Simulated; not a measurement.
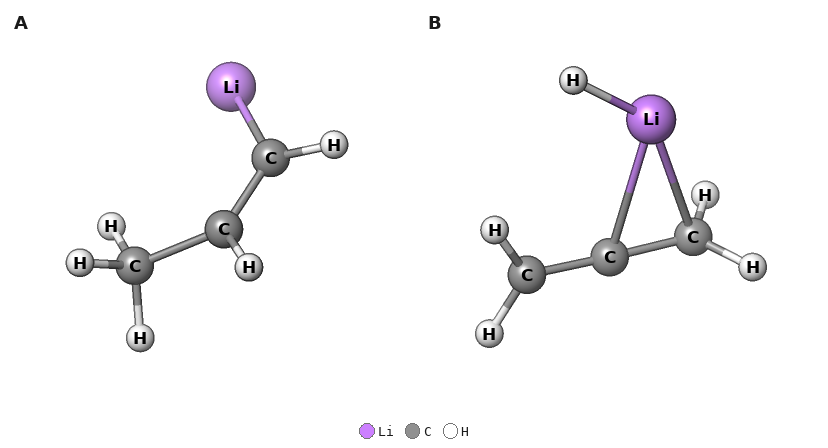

2 stationary structures of one formula. Geometries: PBE0-D4/def2-TZVP. Electronic energies: PBE-D4/def2-TZVPP, without zero-point energy. No frequency run is at hand to confirm each as a minimum. Each is one conformer, not always the lowest.

Which structure is the most stable?

A is lowest; B lies 1.216 eV above it.

Give E(B) − E(A) in eV at these levels too: PBE0-D4/def2-TZVP; PBE0-D4/def2-TZVPP; r2SCAN-D4/def2-TZVPP; PBE-D4/def2-TZVPP; RHF-CCSD(T) (frozen core)/def2-TZVPP; ωB97M-V/def2-TZVPP; B3LYP-D4/def2-TZVPP.

| level | E(B) − E(A) (eV) |
| --- | --- |
| PBE0-D4/def2-TZVP | +1.342 |
| PBE0-D4/def2-TZVPP | +1.334 |
| r2SCAN-D4/def2-TZVPP | +1.263 |
| PBE-D4/def2-TZVPP | +1.216 |
| RHF-CCSD(T) (frozen core)/def2-TZVPP | +1.346 |
| ωB97M-V/def2-TZVPP | +1.258 |
| B3LYP-D4/def2-TZVPP | +1.159 |

Run times: 14 timed runs behind this (inputs of 9 atoms) took 1.9 to 45 s of wall time each (median 3.7 s), on 2 threads of Arm Neoverse V1 or Intel Xeon Platinum 8259CL. The hosts were shared, so the times are rough. The program was a development build.
